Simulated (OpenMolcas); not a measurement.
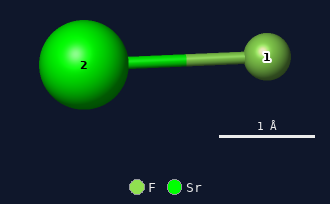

**Figure 1.** The input geometry (ball-and-stick view, seen at a tilt; atoms are numbered from 1 in the order of the input). Sticks mark near contacts.

SrF: excited-state calculation (part 1 of 3)

The run: excited-state calculation of SrF, multiplicity 2, SMILES [F][Sr]. Method and program: CASPT2/ANO-RCC-VDZ, DKH2 (OpenMolcas 26.06).

The geometry comes from this level: GFN2-xTB.

**The program's output**
```
--- Start Module: gateway ---

                                              &GATEWAY

                       available to each process: 1.9 GB of memory, 1 thread

++    Symmetry information:
      ---------------------

                    Character Table for C1

                             E
                    a        1  x, y, xy, Rz, z, xz, Ry, yz, Rx, I
--

++    Basis set information:
      ----------------------

      Basis set label: F.ANO-RCC...3S2P.

      Electronic valence basis set:
      ------------------
      Associated Effective Charge   9.000000 au
      Associated Actual Charge      9.000000 au
      Nuclear Model: Point charge

      Shell  nPrim  nBasis  Cartesian Spherical Contaminant
         s      14       3        X
         p       9       2        X

      Basis set label: SR.ANO-RCC...6S5P1D.

      Electronic valence basis set:
      ------------------
      Associated Effective Charge  38.000000 au
      Associated Actual Charge     38.000000 au
      Nuclear Model: Point charge

      Shell  nPrim  nBasis  Cartesian Spherical Contaminant
         s      23       6        X
         p      19       5        X
         d      12       1                 X
--

++    Molecular structure info:
      -------------------------

                    ************************************************
                    **** Cartesian Coordinates / bohr, angstrom ****
                    ************************************************

     Center  Label                x              y              z                     x              y              z
        1      F1               0.000000       0.000000       0.000000              0.000000       0.000000       0.000000
        2      SR2              0.000000       0.000000       3.671776              0.000000       0.000000       1.943020
--

            Nuclear Potential Energy             93.14294570 au

--- Stop Module: gateway /rc=_RC_ALL_IS_WELL_ ---
--- Module gateway spent 3 seconds ---

--- Start Module: seward ---

                                              &SEWARD

                       available to each process: 1.9 GB of memory, 1 thread

               SEWARD will generate:
                  Multipole Moment integrals up to order  2
                  Kinetic Energy integrals
                  Nuclear Attraction integrals (point charge)
                  One-Electron Hamiltonian integrals
                  Velocity integrals
                  Relativistic Douglas-Kroll-Hess integrals:
                    - Parametrization         : EXP
                    - DKH order of Hamiltonian: 2
                    - DKH order of Properties : 0
                         - multipole moment operators
                         - electric potential operators
                         - contact operators
                  Orbital angular momentum around (  0.0000   0.0000   3.0192 )
                  Velocity quadrupole around (  0.0000   0.0000   3.0192 )
                  Atomic mean-field integrals
                  RI decomposed two-electron repulsion integrals stored Cholesky style
                   - acCD auxiliary basis
                   - CD Threshold:   1.00E-04

                   Integrals are discarded if absolute value <: 1.00E-14
                   Integral cutoff threshold is set to       <: 1.00E-16

            Nuclear Potential Energy             93.14294570 au

      Basis set specifications :
      Symmetry species         a
      Basis functions           35

--- Stop Module: seward /rc=_RC_ALL_IS_WELL_ ---
--- Module seward spent 1 second ---

--- Start Module: rasscf ---

                                              &RASSCF

                       available to each process: 1.9 GB of memory, 1 thread

      Header of the ONEINT file:
      --------------------------

      OrdInt status: non-squared

      Cartesian coordinates in angstrom:
      -----------------------------------------------------
      No.  Label        X            Y            Z
      -----------------------------------------------------
       1   F1         0.00000000   0.00000000   0.00000000
       2   SR2        0.00000000   0.00000000   1.94302000
      -----------------------------------------------------
      Nuclear repulsion energy =   93.14294570

++    Wave function specifications:
      -----------------------------

      Number of closed shell electrons          40
      Number of electrons in active shells       7
      Max number of holes in RAS1 space          0
      Max nr of electrons in RAS3 space          0
      Number of inactive orbitals               20
      Number of active orbitals                  7
      Number of secondary orbitals               8
      Spin quantum number                      0.5
      State symmetry                             1
--

++    Orbital specifications:
      -----------------------

      Symmetry species                           1
                                                 a
      Frozen orbitals                            0
      Inactive orbitals                         20
      Active orbitals                            7
      RAS1 orbitals                              0
      RAS2 orbitals                              7
      RAS3 orbitals                              0
      Secondary orbitals                         8
      Deleted orbitals                           0
      Number of basis functions                 35
--

++    CI expansion specifications:
      ----------------------------

      Number of CSFs                           784
      Number of determinants                  1225
      Number of root(s) required                 3
      Root chosen for geometry opt.              3
      CI roots used                              1     2     3
      weights                                0.333 0.333 0.333
      highest root included in the CI            3
      max. size of the explicit Hamiltonian    200
--

++    Optimization specifications:
      ----------------------------

      RASSCF algorithm: LK RI/DF
      Maximum number of macro iterations       200
      Maximum number of SX iterations          100
      Threshold for RASSCF energy            1.000E-08
      Threshold for max MO rotation          1.000E-01
      Threshold for max BLB element          1.000E-04
      Level shift parameter                  5.000E-01
      Make Quasi-Newton update
--

      The MO-coefficients are taken from the file:
      step2.RasOrb
      Title: RASSCF average (pseudo-natural) orbitals

      Total molecular charge    0.00

      ************************************************************************************************************************
      *                                            Wave function control section                                             *
      ************************************************************************************************************************

                                         RASSCF iterations: Energy and convergence statistics
                                         ----------------------------------------------------

          iter iter root      energy       change     param      element    value   shift minimum  type update hh:mm:ss
 Nr of preliminary CI iterations:   3
      Total energies have been shifted. Add                -3000.00 au
        1   1    5    0  -276.56926228    0.00E+00   5.22E-04   25  34 1 -1.40E-05   0.35   0.00    SX    NO    0:00:00
        2   1    4    0  -276.56926229   -5.30E-09   2.48E-04   25  34 1 -4.81E-06   0.35   0.00    SX    NO    0:00:00
        3   1    4    0  -276.56926229   -7.68E-10   1.17E-04   23  29 1 -2.82E-06   0.35   0.00    SX    NO    0:00:00
        4   5    4    0  -276.56926250   -2.16E-07* -3.98E-04   25  34 1  1.21E-05   0.35   0.00    SX    NO    0:00:00
        5   1    4    0  -276.56926250   -2.27E-09   2.97E-04   20  33 1 -7.44E-06   0.35   1.40    QN   YES    0:00:00
      Convergence after  5 iterations
        6   2    4    0  -276.56926251   -7.96E-10   2.97E-04   22  34 1  3.26E-06   0.35   1.40    QN   YES    0:00:00

      ************************************************************************************************************************
                                                      Wave function printout:
                       occupation of active orbitals, and spin coupling of open shells (u,d: Spin up or down)
      ************************************************************************************************************************

      Note: transformation to natural orbitals
      has been made, which may change the order of the CSFs.

      printout of CI-coefficients larger than  0.05 for root  1
      energy=   -3276.628757
      conf/sym  1111111     Coeff  Weight
             1  222u000  -0.99692 0.99385
            88  220u002  -0.07198 0.00518

      printout of CI-coefficients larger than  0.05 for root  2
      energy=   -3276.539790
      conf/sym  1111111     Coeff  Weight
             6  22200u0   0.99691 0.99383
           240  22000u2   0.07171 0.00514

      printout of CI-coefficients larger than  0.05 for root  3
      energy=   -3276.539240
      conf/sym  1111111     Coeff  Weight
             5  2220u00   0.99698 0.99396
           239  2200u02   0.07195 0.00518

      Natural orbitals and occupation numbers for root  1
      sym 1:   1.999919   1.999363   1.988965   1.000036   0.000566   0.000042   0.011109

      Natural orbitals and occupation numbers for root  2
      sym 1:   1.999816   1.999360   1.988629   0.000274   0.000528   1.000000   0.011393

      Natural orbitals and occupation numbers for root  3
      sym 1:   1.999823   1.999604   1.988819   0.000387   1.000155   0.000003   0.011209

      ************************************************************************************************************************
      *                                                    Final results                                                     *
      ************************************************************************************************************************

++    Final optimization conditions:
      ------------------------------

      Average CI energy                           -3276.56926251
      RASSCF energy for state  3                  -3276.53924024
      Super-CI energy                                -0.00000000
      RASSCF energy change                            0.00000000
      Max change in MO coefficients               2.845E-04
      Max non-diagonal density matrix element     2.966E-04
      Maximum BLB matrix element                  3.261E-06
      (orbital pair  22,  34 in symmetry   1)
      Norm of electronic gradient            1.704E-02
--

      Final state energy(ies):
      ------------------------

::    RASSCF root number  1 Total energy:  -3276.62875742
::    RASSCF root number  2 Total energy:  -3276.53978986
::    RASSCF root number  3 Total energy:  -3276.53924024
      Von Neumann Entropy (Root   1) =  0.55372

      Mulliken population analysis for root number:  1
      -----------------------------------------------

++    Molecular charges:
      ------------------

      Mulliken charges per centre
      ---------------------------

                F1      SR2
      Total    9.9836 37.0164

      N-E     -0.9836  0.9836

      Total electronic charge=   47.000000

      Total            charge=   -0.000000
--

      Expectation values of various properties for root number:  1
      -----------------------------------------------------------

++    Molecular properties:
      ---------------------

      Charge (e):
                      =   -0.0000
      Dipole Moment (debye):
      Origin of the operator (angstrom)=    0.0000    0.0000    1.5977
                   X=  9.8904E-07               Y= -1.0420E-05               Z=  3.8886E+00           Total=  3.8886E+00
      Quadrupole Moment (debye*angstrom):
      Origin of the operator (angstrom)=    0.0000    0.0000    1.5977
                  XX= -2.8969E+01              XY=  1.8914E-02              XZ= -1.9320E-04              YY= -2.8971E+01
                  YZ=  1.7944E-04              ZZ= -4.9181E+01
      In traceless form (debye*angstrom)
                  XX=  1.0107E+01              XY=  2.8371E-02              XZ= -2.8980E-04              YY=  1.0104E+01
                  YZ=  2.6916E-04              ZZ= -2.0211E+01
--

      Mulliken spin population analysis for root number:  1
      ---------------------------------------------------

++    Molecular charges:
      ------------------

      Mulliken spin population per centre
      ---------------------------

                F1      SR2
      Total   -0.0060  1.0060

      Total electronic spin=    1.000000
--

      LoProp population analysis for root number:  1
      -----------------------------------------------

++    LoProp analysis:
      ----------------

++    Static properties:
      ------------------

      LoProp Charges per center

                   F1       SR2
      Nuclear      9.0000  38.0000
      Electronic  -9.9877 -37.0123

      Total       -0.9877   0.9877
--

      Natural Bond Order analysis for root number:  1

++    Natural Bond Order analysis
      ---------------------------
      Based on LoProp computed density
      -------------------------------------------------------------------------------------
      Atom A       Atom B       Bond Order
      -------------------------------------------------------------------------------------
      NBO located      0.912 non-bonded electrons on atom F1
      NBO located      1.000 non-bonded electrons on atom F1
      NBO located      0.971 non-bonded electrons on atom F1
      NBO located      1.015 non-bonded electrons on atom F1
      NBO located      1.018 non-bonded electrons on atom F1
      NBO located      0.931 non-bonded electrons on atom SR2
      NBO located      0.964 non-bonded electrons on atom SR2
      NBO located      0.994 non-bonded electrons on atom SR2
      NBO located      0.994 non-bonded electrons on atom SR2
      NBO located      1.000 non-bonded electrons on atom SR2
      NBO located      1.000 non-bonded electrons on atom SR2
      NBO located      1.000 non-bonded electrons on atom SR2
      NBO located      1.000 non-bonded electrons on atom SR2
      NBO located      1.000 non-bonded electrons on atom SR2
      NBO located      1.000 non-bonded electrons on atom SR2
      NBO located      1.000 non-bonded electrons on atom SR2
      NBO located      1.000 non-bonded electrons on atom SR2
      NBO located      1.000 non-bonded electrons on atom SR2
      NBO located      1.000 non-bonded electrons on atom SR2
      NBO located      1.000 non-bonded electrons on atom SR2
      NBO located      1.000 non-bonded electrons on atom SR2
      NBO located      1.000 non-bonded electrons on atom SR2
      NBO located      1.000 non-bonded electrons on atom SR2
      The remaining    0.387 electrons are to be considered as diffuse
--

--

      Von Neumann Entropy (Root   2) =  0.55614

      Mulliken population analysis for root number:  2
      -----------------------------------------------

++    Molecular charges:
      ------------------

      Mulliken charges per centre
      ---------------------------
```

A run of the OpenMolcas calculation behind this (2 atoms in its input) took 7.5 s on one thread of Arm Neoverse V2. The command was `pymolcas step3.input > step3.log`. The host was shared with other jobs.
